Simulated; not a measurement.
# The atoms of amorphous Al₂O₃

Amorphous Al₂O₃ at 3.05 g/cm³. 125 atoms were held at 4500 K as a melt, then quenched to 300 K at 10 K/ps, with the pair potential of Pedone and co-workers (2006). After that the atoms were relaxed with RPBE in the fixed cell. The frame is the periodic cell; solids at its faces reach over the edge.

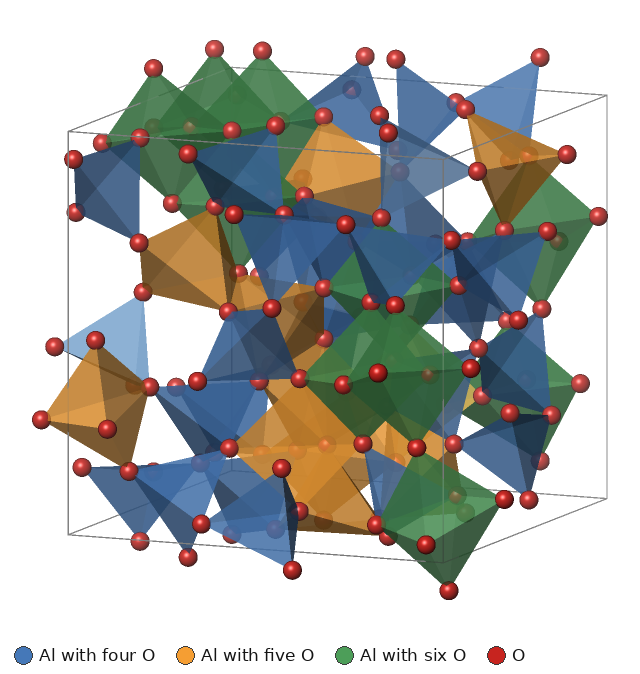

Each solid has an Al atom inside and that atom's O neighbours at its corners; the colour tells how many there are. 58 % of the Al atoms have four neighbours, 22 % five and 20 % six. Of the 208 pairs of neighbouring polyhedra, 169 share a corner and 39 an edge.

Values given without a source come from calculations.

The run (relaxation of atoms, RPBE, Al2O3, 125 atoms, k-mesh 1×1×1, cutoff 420 eV) took 62 s on 4 threads of Arm Neoverse V2, shared host.
